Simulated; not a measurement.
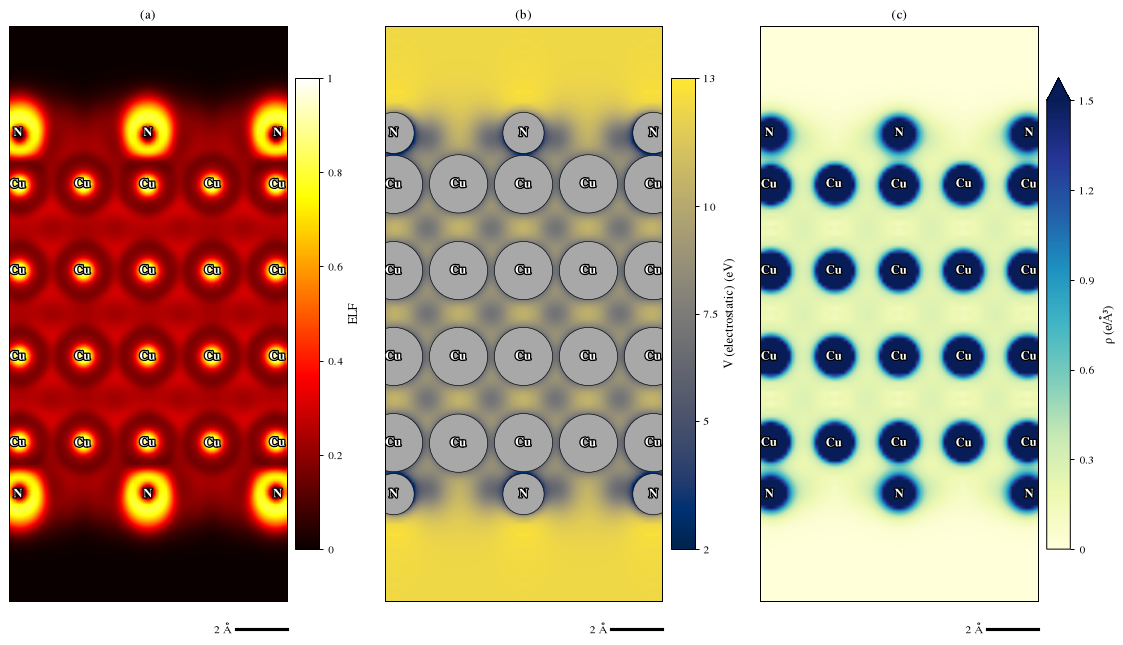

The picture shows: Cu₉N (slab). (a) ELF; (b) electrostatic potential (local pseudopotential plus Hartree) felt by an electron; (c) valence charge density (pseudo) on the (110) plane of the calculation cell, a cut from vacuum to vacuum. Grey discs cover the atomic cores in the potential map.

Computed without spin polarisation.

All numbers below come from DFT LDA, scalar-relativistic, plane waves, PAW.

The density is the valence pseudo-density of a PAW calculation; it isn't the true density close to the nuclei.

```
Cu N
1.0
     2.55619    2.55619    0.00000
    -2.55619    2.55619    0.00000
     0.00000    0.00000   29.46000
Cu N
18 2
Direct
  0.00000 0.00000 0.26430
  0.50000 0.50000 0.26430
  0.50000 0.00000 0.32748
  0.00000 0.50000 0.32678
  0.50000 0.50000 0.38509
  0.00000 0.00000 0.38509
  0.50000 0.00000 0.44265
  0.00000 0.50000 0.44257
  0.50000 0.50000 0.50000
  0.00000 0.00000 0.50000
  0.50000 0.00000 0.55735
  0.00000 0.50000 0.55743
  0.50000 0.50000 0.61491
  0.00000 0.00000 0.61491
  0.50000 0.00000 0.67252
  0.00000 0.50000 0.67322
  0.50000 0.50000 0.73570
  0.00000 0.00000 0.73570
  0.50000 0.00000 0.74132
  0.50000 0.00000 0.25868
```

> Interpret the plot.

Atoms in the plane: Cu and N.
Cu–N (2.03 Å): ρ at the midpoint is about 0.6 e/Å³; the ELF peaks at about 0.75 in the valence shell of N, 0.6 Å from its nucleus, and is about 0.25 at the midpoint.
The density dies away to nearly zero in the vacuum.
The features right at Cu lie inside the PAW spheres, where the map follows smoothed inner orbitals and isn't to be read closely.

> Metal or insulator at this level of theory?

It is metallic or semimetallic at this level of theory: no gap opens.

Time and hardware: the LDA relaxation behind this (20 atoms in its input) took 14 min of wall time on 4 threads of Arm Neoverse V1, with a peak memory of 3.2 GiB. The command was `dft run input.yaml --threads 4 --pin off --max-ram 10240MiB --backend cpu --events-out ev --progress --plain --runs-dir out`. The host was shared with other jobs. The program was a development build.
